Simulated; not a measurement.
# Relaxation around Mg on the Al site in AlAs

Mg on the Al site in AlAs, a crystal with space group F4̄3m: neutral, in a supercell of 64 atoms whose total spin moment was set to 1 μB. The atoms were relaxed with r²SCAN.

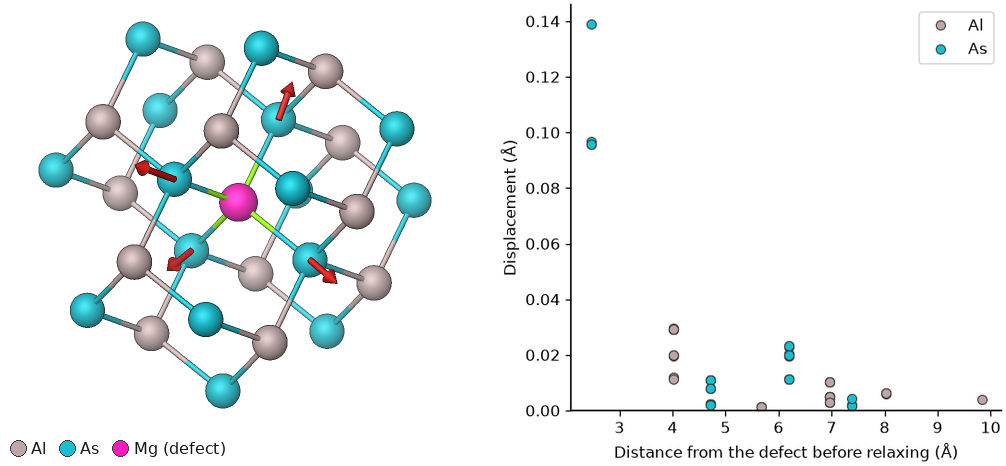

Left: the surroundings of the defect before relaxing, with arrows 11 times as long as the displacements. Right: how far each other atom moves.

The nearest neighbours of the Mg atom are four As. Their distance from it grows from 2.46 to 2.56 Å on average. The largest displacement of another atom is 0.14 Å; beyond 5.7 Å, half the shortest distance between a defect and its periodic image, no atom moves by more than 0.03 Å.

Run time: 9.9 min on 4 threads of Arm Neoverse V1, shared host (relaxation of atoms, r2SCAN, spin-polarised, MgAl31As32, 64 atoms, k-mesh 1×1×1, cutoff 500 eV).
